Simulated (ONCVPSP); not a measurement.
# An ONCV potential for cobalt, from input to tests

Task: generate the file, and judge it by its errors in other configurations, its logarithmic derivatives, its ghosts and its cutoff.

The numbers are computed with ONCVPSP 4.0.1.1 (patched build) (PBEsol, scalar-relativistic, spin-unpolarised reference atom).

### 1 The design

The settings as typed:

```
element                 : cobalt (Co, Z = 27)
type                    : optimised norm-conserving Vanderbilt (ONCV)
frozen core             : [Ne]
valence charge          : 17
reference configuration : 3s2 3p6 3d7 4s2
partial waves           : 3s+4s: rc 1.05 bohr, ncon 3, nbas 6, qcut 8.8 1/bohr, 2 projectors; 3p: rc 0.95 bohr, ncon 4, nbas 9, qcut 15.8 1/bohr, 2 projectors, debl 1.3 Ha; 3d: rc 1.75 bohr, ncon 4, nbas 9, qcut 7.4 1/bohr, 2 projectors, debl 3.6 Ha
local potential         : polynomial inside 0.65 bohr (lpopt 3, dvloc0 6 Ha)
core correction         : Teter function, fcfact 4.25, rcfact 1.35
```

An earlier all-electron run gives the scale for the radii.

All-electron outer shells of the reference configuration (PBEsol, scalar-relativistic, ld1.x):

| shell | level (eV) | outermost node (bohr) | outermost maximum (bohr) |
| --- | --- | --- | --- |
| 2p | -769.45 | – | 0.17 |
| 3s | -102.14 | 0.31 | 0.66 |
| 3p | -65.51 | 0.28 | 0.68 |
| 3d | -8.23 | – | 0.66 |
| 4s | -5.49 | 0.96 | 2.32 |
| 4p | -1.25 | 1.05 | 3.21 |

### 2 The generation run

The input, Co.dat:

```
# ATOM AND REFERENCE CONFIGURATION
# atsym  z   nc   nv     iexc    psfile
  Co 27.00    3    4  -116133      upf
#
#   n    l    f
    1    0    2.00
    2    0    2.00
    2    1    6.00
    3    0    2.00
    3    1    6.00
    3    2    7.00
    4    0    2.00
#
# PSEUDOPOTENTIAL AND OPTIMIZATION
# lmax
    2
#
#   l,   rc,      ep,       ncon, nbas, qcut
    0    1.05    0.00    3    6    8.80
    1    0.95    0.00    4    9   15.80
    2    1.75    0.00    4    9    7.40
#
# LOCAL POTENTIAL
# lloc, lpopt,  rc(5),   dvloc0
    4    3    0.65    6.00
#
# VANDERBILT-KLEINMAN-BYLANDER PROJECTORs
# l, nproj, debl
    0    2    1.70
    1    2    1.30
    2    2    3.60
#
# MODEL CORE CHARGE
# icmod, fcfact, rcfact
    3    4.25    1.35
#
# LOG DERIVATIVE ANALYSIS
# epsh1, epsh2, depsh
   -5.00    5.00    0.04
#
# OUTPUT GRID
# rlmax, drl
    6.00    0.01
#
# TEST CONFIGURATIONS
# ncnf
    4
# nvcnf
#   n    l    f
    4
    3    0    2.00
    3    1    6.00
    3    2    7.00
    4    0    1.00
#
    4
    3    0    2.00
    3    1    6.00
    3    2    7.00
    4    0    0.00
#
    4
    3    0    2.00
    3    1    6.00
    3    2    6.00
    4    0    0.00
#
    4
    3    0    2.00
    3    1    6.00
    3    2    8.00
    4    0    1.00
#
```

Started as:

```bash
$ oncvpsp.x < Co.dat > Co.out
```

The output, Co.out (without the consistency checks and plot data):

```text
ONCVPSP  (Optimized Norm-Conservinng Vanderbilt PSeudopotential)
scalar-relativistic version 4.0.1.1, modified

#   n    l    f        energy (Ha)
    1    0    2.00    -2.7876397E+02
    2    0    2.00    -3.3003638E+01
    2    1    6.00    -2.8276911E+01
    3    0    2.00    -3.7534896E+00
    3    1    6.00    -2.4074667E+00
    3    2    7.00    -3.0244096E-01
    4    0    2.00    -2.0173199E-01

Reference configufation results
  iterations    31
  all-electron total energy (Ha)   -1.39190198D+03

Begin loop to  construct optimized pseudo wave functions
and semi-local pseudopoentials for all angular momenta

Calculating optimized projector #   1

 for l=   0

    Fraction of norm inside rc  0.840003
    Optimizing pswf for qcut=   8.80 a_B^-1,  ecut=  38.74 Ha
    Residual kinetic energy error=  3.11D-04 Ha

    Energy error per electron        Cutoff
         Ha          eV             Ha
         0.01000     0.27211       25.87
         0.00100     0.02721       34.25
         0.00010     0.00272       81.43

Calculating optimized projector #   2

 for l=   0

    Fraction of norm inside rc  0.028417
    Optimizing pswf for qcut=   8.80 a_B^-1,  ecut=  38.74 Ha
    Residual kinetic energy error=  7.67D-05 Ha

    Energy error per electron        Cutoff
         Ha          eV             Ha
         0.01000     0.27211        9.29
         0.00100     0.02721       29.15
         0.00010     0.00272       37.97
         0.00001     0.00027       70.24

WARNING wellstate: negative energy specified for n= 4 l=  1
WARNING scattering state with energy  0.25000000
WARNING will be used for the first projector

   Wellstate for l =  1  n =  4
     eigenvalue =   0.2500
     asymptotic potential =   0.7500
     half-point radius =  3.2625

Calculating optimized projector #   1

 for l=   1

    Fraction of norm inside rc  0.703243
    Optimizing pswf for qcut=  15.78 a_B^-1,  ecut= 124.57 Ha
    Residual kinetic energy error=  4.17D-08 Ha

    Energy error per electron        Cutoff
         Ha          eV             Ha
         0.01000     0.27211       28.23
         0.00100     0.02721       67.50
         0.00010     0.00272       86.51
         0.00001     0.00027      100.51

Calculating optimized projector #   2

 for l=   1

    Fraction of norm inside rc  0.045024
    Optimizing pswf for qcut=  15.78 a_B^-1,  ecut= 124.57 Ha
    Residual kinetic energy error=  8.26D-09 Ha

    Energy error per electron        Cutoff
         Ha          eV             Ha
         0.01000     0.27211       21.54
         0.00100     0.02721       31.16
         0.00010     0.00272       72.61
         0.00001     0.00027       90.85

   Wellstate for l =  2  n =  6
     eigenvalue =   3.2976
     asymptotic potential =   3.7976
     half-point radius =  3.8049

Calculating optimized projector #   1

 for l=   2

    Fraction of norm inside rc  0.874761
    Optimizing pswf for qcut=   7.40 a_B^-1,  ecut=  27.42 Ha
    Residual kinetic energy error=  5.61D-04 Ha

    Energy error per electron        Cutoff
         Ha          eV             Ha
         0.01000     0.27211       22.46
         0.00100     0.02721       26.60
         0.00010     0.00272       84.52
         0.00001     0.00027      108.73

Calculating optimized projector #   2

 for l=   2

    Fraction of norm inside rc  0.147305
    Optimizing pswf for qcut=   7.40 a_B^-1,  ecut=  27.42 Ha
    Residual kinetic energy error=  5.98D-03 Ha

    Energy error per electron        Cutoff
         Ha          eV             Ha
         0.01000     0.27211       26.14
         0.00100     0.02721       72.51
         0.00010     0.00272      125.16
         0.00001     0.00027      155.50

Construct Vanderbilt / Kleinmman-Bylander projectors

B matrix Hermiticity error, ll=   0
   1   2    3.7400E-04

  Orthonormal projector coefficients  1.6713E+01  3.5441E+00

B matrix Hermiticity error, ll=   1
   1   2    3.2162E-04

  Orthonormal projector coefficients  7.8157E+00  1.4507E+00

B matrix Hermiticity error, ll=   2
   1   2    2.2854E-04

  Orthonormal projector coefficients -6.1312E+00 -3.3707E+00

Model core correction analysis
  based on d2Exc/dn_idn_j

d2excae - all-electron derivatives

   -4.242668D-02   -3.948250D-02   -2.878122D-02   -1.931440D-03
   -3.948271D-02   -3.791519D-02   -2.842572D-02   -2.343743D-03
   -2.878163D-02   -2.842596D-02   -2.612474D-02   -7.052693D-03
   -1.931393D-03   -2.343608D-03   -7.050975D-03   -3.229030D-02

d2excps - pseudofunction derivatives with no core correction

   -5.139646D-02   -4.439717D-02   -2.519184D-02   -2.695962D-03
   -4.439805D-02   -4.251712D-02   -2.641380D-02   -2.732761D-03
   -2.519197D-02   -2.641393D-02   -2.782179D-02   -6.719468D-03
   -2.696329D-03   -2.732678D-03   -6.717762D-03   -3.227988D-02

rms 2nd derivative error    3.431372E-03

rmatch, rhocmatch    0.4112   38.0964

Teter function model core charge with specified parameters

d2excps - pseudofunction derivatives with core correction

   -4.209862D-02   -4.015796D-02   -2.463830D-02   -2.081036D-03
   -4.015796D-02   -3.952352D-02   -2.595982D-02   -2.466561D-03
   -2.463839D-02   -2.595990D-02   -2.781923D-02   -6.680893D-03
   -2.081002D-03   -2.466459D-03   -6.679187D-03   -3.223930D-02

rms 2nd derivative error    1.825584E-03

Pseudoatom total energy -138.520517

Diagnostic tests using Vanderbilt-Kleinman-Bylander pseudopotentials
  1 or more projectors used as specified by nproj input data

   l    rcore       rmatch      e in        delta e   norm test  slope test

   0   1.0517462   1.0836795  -3.7534896   0.0000880   1.0002123   1.0002505
   0   1.0517462   1.0836795  -0.2017320   0.0000078   1.0000736   1.0000774

   1   0.9500474   0.9788929  -2.4074667  -0.0000327   1.0001806   1.0002303
   1   0.9500474   0.9788929   0.2500000   0.0000293   1.0004119   1.0004119

   2   1.7592895   1.8127053  -0.3024410  -0.0000026   1.0000968   1.0001030
   2   1.7592895   1.8127053   3.2975590   0.0000345   1.0001197   1.0001197

 Testing for bound ghosts
   n   l    E NL Schr. Eq   E Basis Diag.   E Cutoff

   1   0       -3.753402       -3.753419    115.06
   2   0       -0.201724        0.183956    115.06

   2   1       -2.407499       -2.406088    437.63

   3   2       -0.302444       -0.301877    143.38

 Testing for highly-localized positive-energy ghosts
       l    <radius>/rc     E Basis Diag.   E Cutoff

Test configuration 0

   n   l     f        eae           eps        diff
   1   0  2.0000 -278.76397181
   2   0  2.0000  -33.00363803
   2   1  6.0000  -28.27691133
   3   0  2.0000   -3.75348965   -3.75340169    8.80D-05
   3   1  6.0000   -2.40746673   -2.40749947   -3.27D-05
   3   2  7.0000   -0.30244096   -0.30244352   -2.56D-06
   4   0  2.0000   -0.20173199   -0.20172416    7.83D-06

    Total energies and differences
      AE_ref= -1.39190198D+03  AE_tst= -1.39190198D+03  dif=  0.00D+00
      PS_ref= -1.38520517D+02  PS_tst= -1.38520517D+02  dif=  5.68D-13
      PSP excitation error= -5.68D-13

Test configuration 1

   n   l     f        eae           eps        diff
   1   0  2.0000 -279.09026526
   2   0  2.0000  -33.32272460
   2   1  6.0000  -28.59660549
   3   0  2.0000   -4.07783580   -4.07946772   -1.63D-03
   3   1  6.0000   -2.73232393   -2.73347601   -1.15D-03
   3   2  7.0000   -0.62431928   -0.62591372   -1.59D-03
   4   0  1.0000   -0.46887389   -0.46856430    3.10D-04

    Total energies and differences
      AE_ref= -1.39190198D+03  AE_tst= -1.39156955D+03  dif=  3.32D-01
      PS_ref= -1.38520517D+02  PS_tst= -1.38188195D+02  dif=  3.32D-01
      PSP excitation error=  1.09D-04

Test configuration 2

   n   l     f        eae           eps        diff
   1   0  2.0000 -279.46978424
   2   0  2.0000  -33.69111342
   2   1  6.0000  -28.96592460
   3   0  2.0000   -4.45274465   -4.45762058   -4.88D-03
   3   1  6.0000   -3.10755214   -3.11099931   -3.45D-03
   3   2  7.0000   -0.99352301   -0.99778862   -4.27D-03

    Total energies and differences
      AE_ref= -1.39190198D+03  AE_tst= -1.39095592D+03  dif=  9.46D-01
      PS_ref= -1.38520517D+02  PS_tst= -1.37575015D+02  dif=  9.46D-01
      PSP excitation error=  5.58D-04

Test configuration 3

   n   l     f        eae           eps        diff
   1   0  2.0000 -280.20169538
   2   0  2.0000  -34.44499710
   2   1  6.0000  -29.71778738
   3   0  2.0000   -5.16071009   -5.15476328    5.95D-03
   3   1  6.0000   -3.80682645   -3.80114383    5.68D-03
   3   2  6.0000   -1.65852407   -1.64420555    1.43D-02

    Total energies and differences
      AE_ref= -1.39190198D+03  AE_tst= -1.38963893D+03  dif=  2.26D+00
      PS_ref= -1.38520517D+02  PS_tst= -1.36261045D+02  dif=  2.26D+00
      PSP excitation error=  3.58D-03

Test configuration 4

   n   l     f        eae           eps        diff
   1   0  2.0000 -278.59022778
   2   0  2.0000  -32.80840336
   2   1  6.0000  -28.08378250
   3   0  2.0000   -3.57704780   -3.57859967   -1.55D-03
   3   1  6.0000   -2.23596774   -2.23589407    7.37D-05
   3   2  8.0000   -0.15646186   -0.15943866   -2.98D-03
   4   0  1.0000   -0.16090439   -0.15891341    1.99D-03

    Total energies and differences
      AE_ref= -1.39190198D+03  AE_tst= -1.39194663D+03  dif= -4.47D-02
      PS_ref= -1.38520517D+02  PS_tst= -1.38568385D+02  dif= -4.79D-02
      PSP excitation error=  3.22D-03
```

Run time: 5.9 s. Hardware: 1 thread of Neoverse-N1, shared host.

The projector energies used in the p channel were -2.407, 0.250 Ha; the program set a typed value aside.

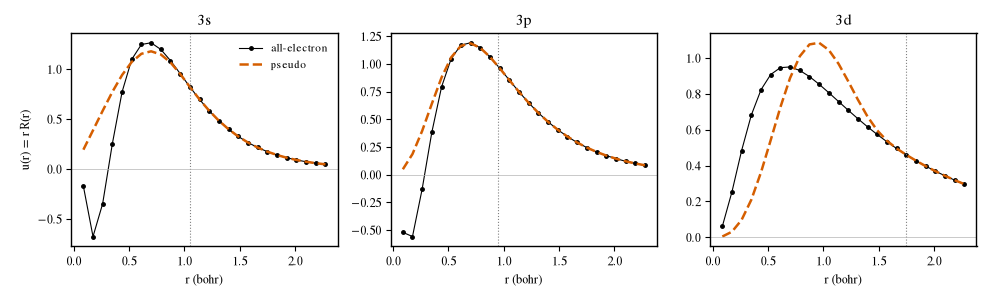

All-electron and pseudo partial waves (3s, 3p, 3d), with the matching radii dotted. The curves join 26 sampled radii, too few to resolve the innermost nodes.

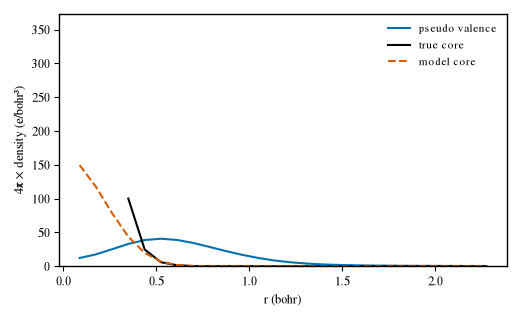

Valence density, true core and model core. The true core is left out near the nucleus, where the program caps it.

### 3 The configuration tests of the same run

Excitation and ionisation energies from 3s2 3p6 3d7 4s2, with the error of the potential.

```csv
valence configuration,charge,ΔE all-electron (eV),error AE − PS (meV)
3s2 3p6 3d7 4s1,+1,9.046,+3.0
3s2 3p6 3d7 4s0,+2,25.744,+15
3s2 3p6 3d6 4s0,+3,61.581,+97
3s2 3p6 3d8 4s1,0,-1.215,+88
```

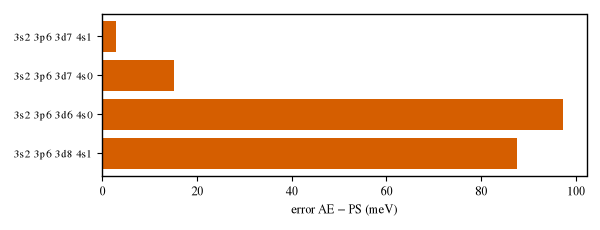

Error of the potential in each test configuration.

### 4 Logarithmic derivatives

Taken from the files of the generation run. The phase is arctan(r·R′/R) of the radial function R, unwrapped, with energies in Ha. A pole is an energy at which the radial function vanishes at the test radius. The pseudo phase is shifted by a multiple of π to meet the all-electron one at the reference energy. Levels narrower than the energy grid can be missing from the poles. The last column is the largest difference on the grid between −0.5 and +0.5 Ha.

| channel | radius (bohr) | reference (Ha) | poles AE | poles PS | window around the reference with phases within 0.05 rad (Ha) | largest difference near zero (rad) |
| --- | --- | --- | --- | --- | --- | --- |
| s | 1.06 | -0.20 | -1.67 | -1.67 | the whole range | 0.000 |
| p | 0.96 | -2.41 | 1.14 | 1.14 | the whole range | 0.000 |
| d | 1.78 | -0.30 | -0.02 | -0.02 | the whole range | 0.001 |

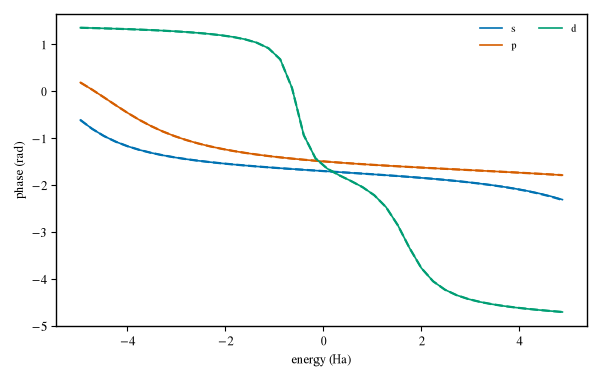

All-electron (solid) and pseudo (dashed) phases against energy.

### 5 Plane-wave cutoff and ghosts

Read off the output, the cutoffs (Ha) at which the residual kinetic energy of the hardest occupied pseudo-wave falls to 1 and 0.1 mHa per electron: 68 Ha and 87 Ha.

The program's own ghost test: no bound ghost flagged; no localised positive-energy state flagged.

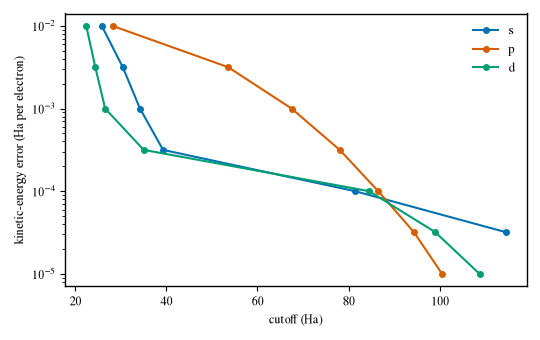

Convergence profile of the first projector's wave in each channel.

### 6 Outcome

| quantity | value |
| --- | --- |
| cutoffs for 1 and 0.1 mHa per electron, occupied waves | 68 Ha and 87 Ha |
| bound ghosts | none found |
| GHOST(+) flags | none at low energy |
| largest test error (AE − PS) | +97 meV, for 3s2 3p6 3d6 4s0 |
| largest phase difference near zero energy, channels read | 0.001 rad |
| rms error of d²Exc/dn², without and with the model core | 3.43 and 1.83 mHa |
| projector energies reset by the program | p: -2.407, 0.250 Ha |

What this shows: By total energies transferability is fair: the largest error is 97 meV on 61.6 eV, for 3s2 3p6 3d6 4s0. That test lies far up in energy; among those under 40 eV, nearer to bonding, the largest error is 88 meV. The potential is very hard: the looser tolerance needs 68 Ha. At the looser tolerance the 3p wave is the slowest; 3s needs 34 Ha. No bound ghost shows below the valence levels. Near zero energy the phases of the channels with partial waves agree within 0.001 rad. These are tests on the free atom; a crystal test is still owed.
